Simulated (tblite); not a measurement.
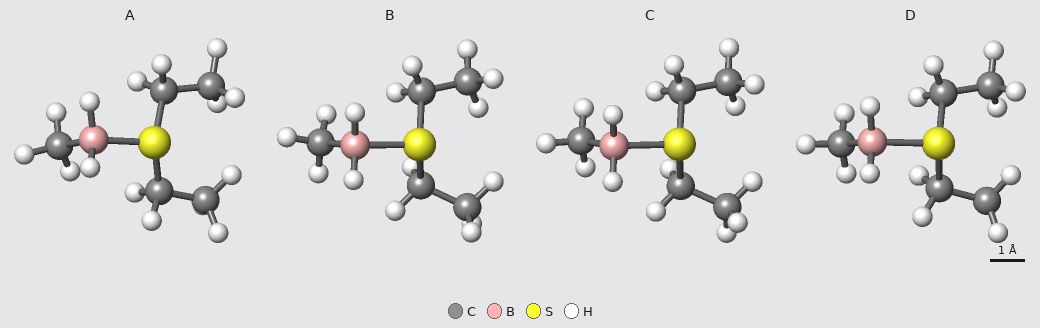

4 geometries from one relaxation of C$_{5}$H$_{15}$BS, in shuffled order. The picture is a ball-and-stick view, seen at a tilt.

Level of theory: tblite, GFN2-xTB geometry optimisation, gas phase. 

> Order the frames from highest to lowest energy.

A, D, B, C. They are steps 0, 31, 68, 133, at +1.018 eV, +0.123 eV, +0.043 eV relative to the last. The energy falls by 1.018 eV in 133 geometry steps. The atom that moves furthest after the best rigid fit is an H atom (0.95 Å). By element the largest moves are H 0.95 Å, C 0.32 Å, B 0.22 Å, S 0.19 Å. Near-neighbour distances that change, for instance: B–S 1.883 → 2.013 Å, C–S 1.735 → 1.838 Å, C–S 1.777 → 1.833 Å, C–H 1.140 → 1.088 Å. Bond angles that change, for instance: C–S–C 115.9° → 101.6°, C–B–H 107.3° → 114.7°, C–C–H 104.7° → 110.8°. Groups turn about C–C by about 60°, C–S by about 35°. The run took 1.1 s on 1 thread of Arm Neoverse V1, with other jobs on the host.
